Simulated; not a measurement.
# Single-point calculation of Be3C2

The run: single-point calculation of Be3C2 (5 atoms in the cell). Method and program: DFT r2SCAN, scalar-relativistic, plane waves, PAW, no spin polarisation.

The structure was built on a prototype by a generator; it need not be a known phase. It belongs to a series of runs on one base structure; here: A-type sesquioxide type (P-3m1, No. 164). Figures and captions count atoms from 1; the log counts them from 0 in places.

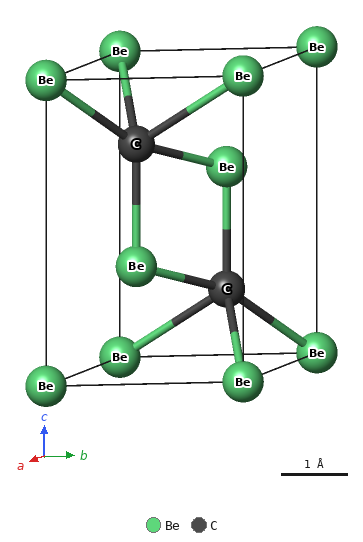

**Figure 1.** The input geometry (ball-and-stick view of the cell of the calculation, seen slightly off an axis). Near neighbours in the crystal (not all of them lie inside the picture): Be has 6 C at 2.09 Å; Be has 4 C at 1.82 to 1.88 Å; C has 7 Be at 1.82 to 2.09 Å.

**Input**
```yaml
crystal:
  lattice:
    - [3.0182271953, 0.0, 0.0]
    - [-1.5091135977, 2.6138614255, 0.0]
    - [0.0, 0.0, 4.6958712455]
  atoms:
    - { symbol: Be, position: [0.0, 0.0, 0.0] }
    - { symbol: Be, position: [0.3333333333, 0.6666666667, 0.645] }
    - { symbol: Be, position: [0.6666666667, 0.3333333333, 0.355] }
    - { symbol: C, position: [0.3333333333, 0.6666666667, 0.245] }
    - { symbol: C, position: [0.6666666667, 0.3333333333, 0.755] }
basis:
  ecutwfc: 500
kpoints:
  mp_grid: { grid: [6, 6, 4] }
hamiltonian:
  xc: r2scan
scf:
  occupations: { method: gaussian, width: 0.1 }
  lower_state_search: "off"
output:
  forces: true
  stress: true
  eigenvalues: true
```

Run as:
```bash
dft run input.yaml --threads 1 --pin off --max-ram 2560MiB --backend cpu --events-out ev --progress --plain --runs-dir out
```

**The program's output**
```
Engine: dft, aarch64-unknown-linux-gnu
Pseudopotentials: kind: paw
Pseudopotential: Be, paw, valence charge 2, recommended cutoff 500 eV (meta_gga), Be.paw
Pseudopotential: C, paw, valence charge 4, recommended cutoff 500 eV (meta_gga), C.paw
Functional definition: r2SCAN
  parameter k0 = 0.174
  parameter k1 = 0.065
  parameter a1 = 4.9479
  exchange = r2scan_x(k0 = k0, k1 = k1, a1 = a1)
  correlation = r2scan_c
Crystal: 5 atoms, lattice volume = 37.047 Å³
Basis set: ecut = 500 eV, 953 PW (Γ), exchange–correlation on 96×96×144 points (64 copies of the dense FFT grid, shifted against one another)
Bands: 12, of which v1, the nominal top of the filled ones, is band 7 counted from 1 (6 counted from 0)
Symmetry: 12 space group operations
Space group: P-3m1 (ITA 164), of the structure as read, at distance tolerance 3.3e-5 Å
k-points: 24 of 144
Non-local potential: Be, projectors of the file, l = 0: 2, l = 1: 2, l = 2: 1
Non-local potential: C, projectors of the file, l = 0: 2, l = 1: 2, l = 2: 1
PAW form: soft (Blöchl's): semilocal exchange-correlation on the pseudo side does not see the compensation charge
PAW frozen core: Be, regenerated for the run's functional (the file was generated under x = pbe(κ = 0.804, μ = 0.2195149727645171), c = pbe(β = 0.06672455060314922))
PAW frozen core: C, regenerated for the run's functional (the file was generated under x = pbe(κ = 0.804, μ = 0.2195149727645171), c = pbe(β = 0.06672455060314922))
PAW one-centre angular grid: Be, 302 points (default); XC on 255 of its mesh's 2635 points in the sphere
PAW one-centre angular grid: C, 302 points (default); XC on 239 of its mesh's 2573 points in the sphere
Initial density: superposition of atomic densities (neutral atoms: chi_scale 0, normalization atom), corrected by the library's trained network
Initial wavefunctions: pseudopotential atomic-orbital guess
Functional: x = r2scan, c = r2scan; τ floored in thin density (d = 2e-4 eV/Å³)
SCF iter   1: F=-780.991735 eV  HF=-780.805558 eV  |F-HF|=1.86e-1  |Δ(HF+E_count)|=         —  Δρ=6.35e-3  dr2=9.08e-3  dr2_τ=2.73e-1  ethr=1.77e-3  ⟨swp⟩=5.3  Hψ=1885  notcnv=0
preconditioner: auto → none  [metal: Δε(μ)=0.047 eV  Ē_g=12.548 eV  σ=0.100 eV  W_gap=0.26  n_scr=2 (ndim 8)  ℏωp=22.8 eV  f_vac=0.000  D(μ)=3.00/eV (n_scr^D=34)  sad-step TF]
SCF iter   2: F=-781.003587 eV  HF=-781.003373 eV  |F-HF|=2.14e-4  |Δ(HF+E_count)|=   1.98e-1  Δρ=5.38e-3  dr2=7.75e-3  dr2_τ=1.25e-4  ethr=6.49e-5  ⟨swp⟩=2.0  Hψ=757  notcnv=0  defer=11
SCF iter   3: F=-781.004558 eV  HF=-781.004863 eV  |F-HF|=3.05e-4  |Δ(HF+E_count)|=   1.49e-3  Δρ=1.95e-3  dr2=8.67e-4  dr2_τ=1.81e-4  ethr=5.53e-5  ⟨swp⟩=2.2  Hψ=432  notcnv=0  defer=11
SCF iter   4: F=-781.004609 eV  HF=-781.004619 eV  |F-HF|=1.01e-5  |Δ(HF+E_count)|=   2.44e-4  Δρ=1.27e-3  dr2=5.73e-4  dr2_τ=2.33e-5  ethr=6.19e-6  ⟨swp⟩=2.4  Hψ=432  notcnv=0  defer=11
SCF iter   5: F=-781.004730 eV  HF=-781.004742 eV  |F-HF|=1.16e-5  |Δ(HF+E_count)|=   1.23e-4  Δρ=4.76e-4  dr2=9.18e-5  dr2_τ=3.09e-6  ethr=4.09e-6  ⟨swp⟩=2.7  Hψ=443  notcnv=0  defer=11
SCF iter   6: F=-781.004759 eV  HF=-781.004757 eV  |F-HF|=2.05e-6  |Δ(HF+E_count)|=   1.47e-5  Δρ=1.28e-4  dr2=4.97e-6  dr2_τ=4.12e-7  ethr=6.56e-7  ⟨swp⟩=2.4  Hψ=399  notcnv=0  defer=11
SCF iter   7: F=-781.004760 eV  HF=-781.004760 eV  |F-HF|=3.04e-8  |Δ(HF+E_count)|=   3.22e-6  Δρ=1.36e-5  dr2=2.88e-8  dr2_τ=1.59e-9  ethr=7.14e-10  ⟨swp⟩=5.2  Hψ=1425  notcnv=0
SCF 1 converged in 7 iterations: F = -781.004760 eV  dr2 = 2.88e-8
  greatest PAW one-centre occupation: 0.682 electrons in one spin orbital (limit 2), on the C atom at site 4 (counted from 0), in its partial waves of l = 0
SCF converged after 7 iterations
Free energy (F): -781.004760 eV
Harris-Foulkes:  -781.004760 eV  (|F-HF|=3.04e-8)
Internal energy: -780.990156 eV  (E = F + TS)
E sigma→0 (E₀):  -780.997458 eV
Entropy (-TS):   -0.014604 eV (-2.921 meV/atom)
Fermi energy:    7.681260 eV
--- Per-component energies (eV) ---
  E_band       = 28.478330
  E_kinetic    = 236.256280
  E_local      = -163.538646  (includes V_loc(G=0)·N_el)
  E_nonlocal   = 65.924526
  E_hartree    = 46.122972
  E_xc         = -150.702360
  E_vxc        = -196.856886  (∫ρ·V_xc dr)
  E_paw        = -383.002846  (= ΣΔE_a)
  E_vpaw       = -15.509843  (= ΣTr[D̂ρ^β])
  E_aug_tail   = 0.000006  (compensation charges beyond the density's cutoff)
  E_vtau       = 9.956568  (kinetic-family band-sum trace: ∫τ·v_τ [+ j·A + Jᵃ·Aᵃ] dr)
  E_ewald      = -431.964458
  E_core_change = -0.085629  (= ΣΔE_core)
  E_smearing   = -0.014604  (= −TS)
  E_closure    = 0.000000  (closes the sum)
  Σ components = -781.004760   (vs F -781.004760, Δ=0.00e0)
--- Forces (eV/Å), atoms counted from 1 ---
  atom   1  Be     0.00000000     0.00000000     0.00000000
  atom   2  Be     0.00000000    -0.00000000     0.92564186
  atom   3  Be    -0.00000000     0.00000000    -0.92564186
  atom   4  C      0.00000000     0.00000000     0.54333345
  atom   5  C     -0.00000000    -0.00000000    -0.54333345
  max |Σ_I F_I| component: 1.11e-16 eV/Å
--- Stress (GPa, compression-positive) ---
       -3.845141      -0.000000      -0.000000
       -0.000000      -3.845141       0.000000
       -0.000000       0.000000     -10.145069
  P = ⅓ Tr σ = -5.9451 GPa (-59.451 kbar)
--- Band table (eV; the first three rows and the last of 24) ---
  k-point 0: bands = ["-7.1198", "-3.3837", "0.3944", "7.3810", "7.3810", "9.0059", "9.0059", "9.8980", "15.3839", "15.3839", "15.7504", "17.4969"]
  k-point 1: bands = ["-6.8025", "-4.4456", "2.0330", "7.5483", "7.5483", "8.3567", "8.8740", "8.8740", "15.0140", "15.0140", "15.5165", "17.9823"]
  k-point 2: bands = ["-5.8861", "-5.8546", "4.6254", "5.7039", "7.7778", "7.7778", "8.6738", "8.6738", "14.7497", "14.7497", "15.3369", "17.4551"]
  k-point 23: bands = ["-2.9300", "-2.9300", "1.8467", "2.0833", "2.0833", "2.8042", "8.0606", "8.0606", "15.8863", "15.8863", "15.9001", "17.6469"]
```

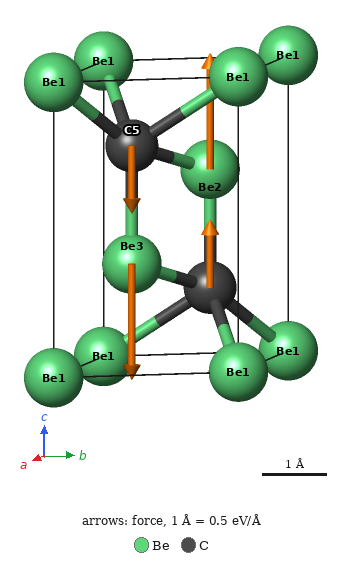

**Figure 2.** Forces on the atoms as orange arrows (ball-and-stick view of the cell of the calculation, seen slightly off an axis; atoms are numbered from 1 in the order of the input). The largest act on Be2, Be3 (0.93 eV/Å); C4, C5 (0.54 eV/Å). The geometry is not a stationary point of this energy.

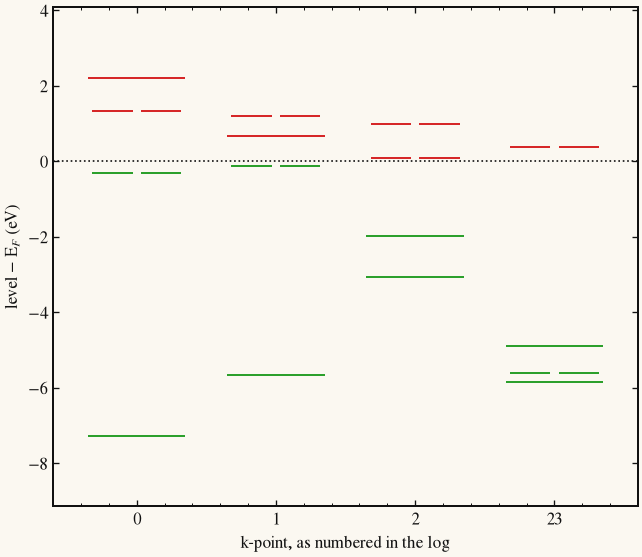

**Figure 3.** Kohn–Sham levels near the Fermi level (dotted) at the few k-points that the log prints; levels within 0.02 eV of each other stand side by side. The system is metallic on the full mesh.

**Results in brief**

```csv
quantity,value
outcome,converged
space group (tolerance 0.01 Å),P-3m1 (164)
electrons treated,14
free energy,−781.0048 eV
Fermi energy,7.681 eV
gap on the k-point mesh,none (metallic)
pressure,−5.95 GPa
largest force (length of the vector),0.926 eV/Å
hardware,"1 thread of Arm Neoverse V2, 24 GiB of memory available, shared host"
wall time,2.6 s
peak memory,0.35 GiB
```
